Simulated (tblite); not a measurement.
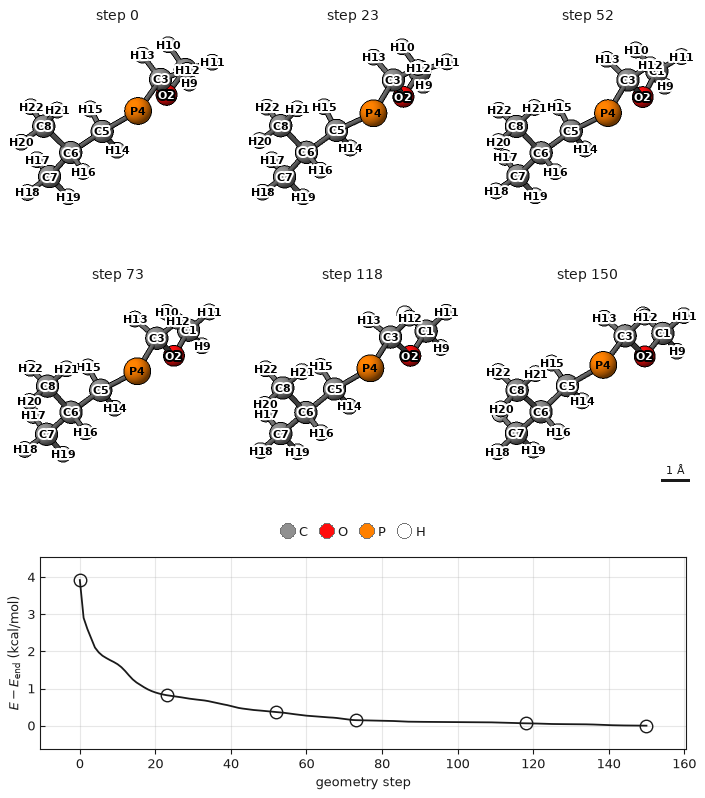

Frames of a relaxation of C₆H₁₄OP (charge −1), marked on the history of the run. The picture is a ball-and-stick view, seen from a free direction.

Theory: tblite 0.8.0, GFN2-xTB geometry optimisation, gas phase. 

Q: What happens along the run?

A: Over 150 geometry steps the energy falls by 3.92 kcal/mol. H9 moves most after the best rigid fit: 0.80 Å. Largest moves by element: H 0.80 Å, O 0.35 Å, C 0.35 Å, P 0.27 Å. Among the contacts that change: C3–P4 1.890 → 1.843 Å, C1–O2 1.429 → 1.389 Å, C5–C6 1.541 → 1.523 Å, C6–H16 1.112 → 1.096 Å. Bond angles that change, for instance: P4–C3–H13 106.4° → 110.9°, C6–C8–H21 112.4° → 108.0°, H10–C1–H11 110.6° → 107.7°. Groups turn about C3–P4 by about 25°. From step 0 to 23: H21 moves most (0.23 Å), energy −3.10 kcal/mol. From step 23 to 52: H9 moves most (0.24 Å), energy −0.45 kcal/mol. From step 52 to 73: H9 moves most (0.28 Å), energy −0.22 kcal/mol. From step 73 to 118: H atoms move most (0.18 Å), energy −0.08 kcal/mol. From step 118 to 150: H14 moves most (0.21 Å), energy −0.06 kcal/mol.

The GFN2-xTB geometry optimisation behind this (22 atoms in its input) took 1.2 s on one thread of Arm Neoverse V1, with a peak memory of 0.18 GiB. The host was shared with other jobs, which can slow a run.
